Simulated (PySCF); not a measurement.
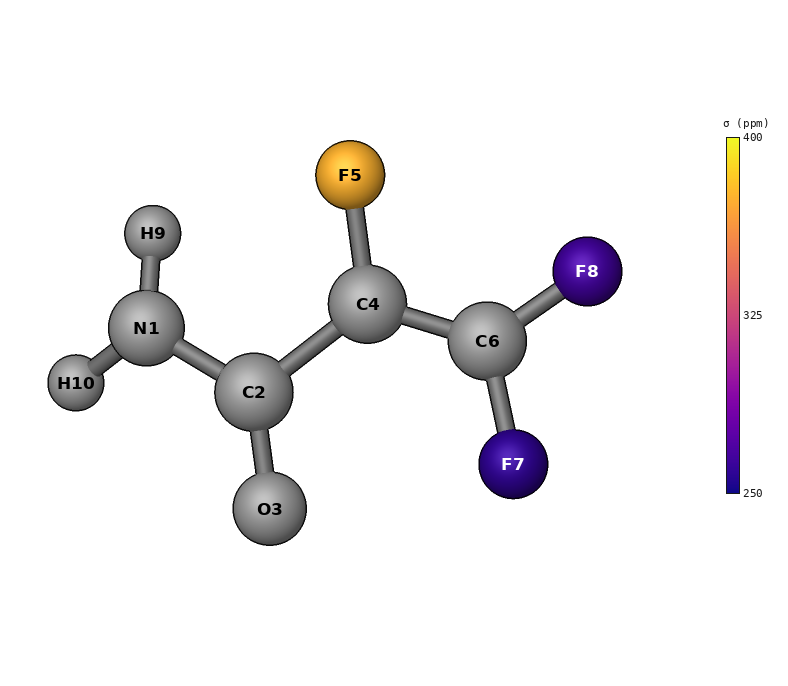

Atoms are coloured by their isotropic NMR shieldings (F only, the others grey). Geometry: a distorted geometry made from a computed GFN2-xTB structure, not a minimum. Method: GIAO PBE0/pcSseg-1 NMR shielding, non-relativistic, gas phase (PySCF 2.14.0).

Give the isotropic NMR shieldings of the F atoms atom by atom.

```tsv
atom	σ (ppm)
F5	374.3
F7	259.5
F8	265.7
```

Timing: the PBE0/pcSseg-1 NMR shielding run behind this (10 atoms in its input) took 14 s of wall time on one thread (processor not recorded).
